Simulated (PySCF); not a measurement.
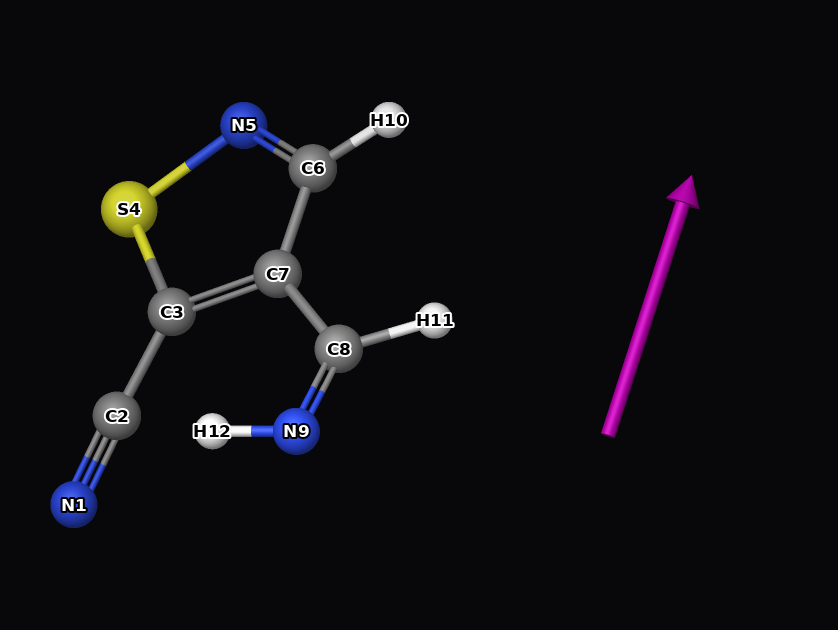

The arrow beside the molecule shows the direction of the dipole moment, from the negative to the positive end (its length means nothing). Geometry: a frame of a GFN2-xTB molecular-dynamics simulation, not a minimum. Level of theory: PBE0/pcSseg-1, gas phase (PySCF 2.14.0).

**Estimate the dipole moment.**

3.41 D; it points from the side of N1 to the side of H10 (the outermost atoms at the two ends).

Timing: the PBE0/pcSseg-1 NMR shielding run behind this (12 atoms in its input) took 81 s (wall time) on one thread (processor not recorded).
